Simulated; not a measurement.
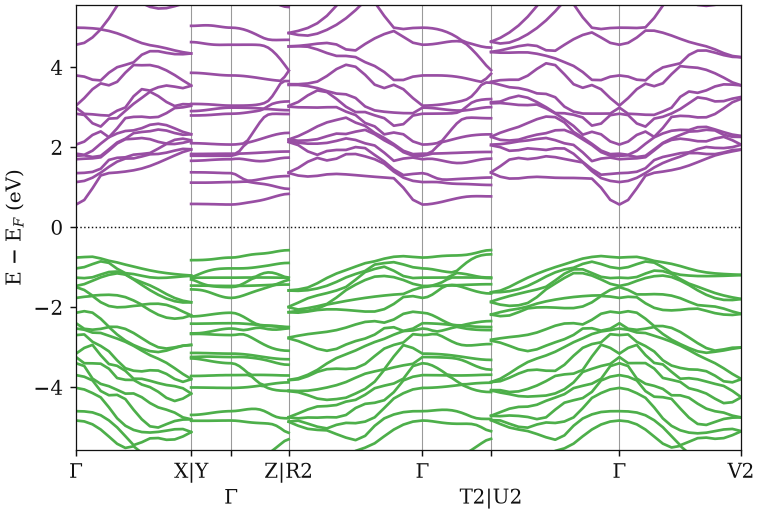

Band structure. Energies are counted from the Fermi level.

Structure: As₂S₃, space group P-1 (No. 2), 10 atoms in the cell; a = 3.57 Å, b = 7.15 Å, c = 10.27 Å, α = 92.55°, β = 90.22°, γ = 90.33°.

Method: DFT PBE, scalar-relativistic, plane waves, PAW, no spin polarisation, 8×4×4 k mesh, 420 eV cutoff, Gaussian smearing of 0.02 eV.

Read off the fundamental gap and say whether it is direct.

Answer. The bands leave a gap. The gap along this path is 1.14 eV and indirect, from the valence-band top at T2 to the conduction-band bottom at Γ; the smallest direct gap is 1.31 eV, between Γ and Z.

How much do the top valence band and the lowest conduction band disperse along the path?

Answer. The top valence band spans 1.1 eV and the lowest conduction band 1.4 eV.

The structure is an invented one, so it need not be a known or stable phase.

The PBE single point behind this (10 atoms in its input) took 4.3 min (wall time) on one thread of Intel Xeon 6975P-C (Granite Rapids), with a peak memory of 2.3 GiB. The host was shared, and the program was a development build.
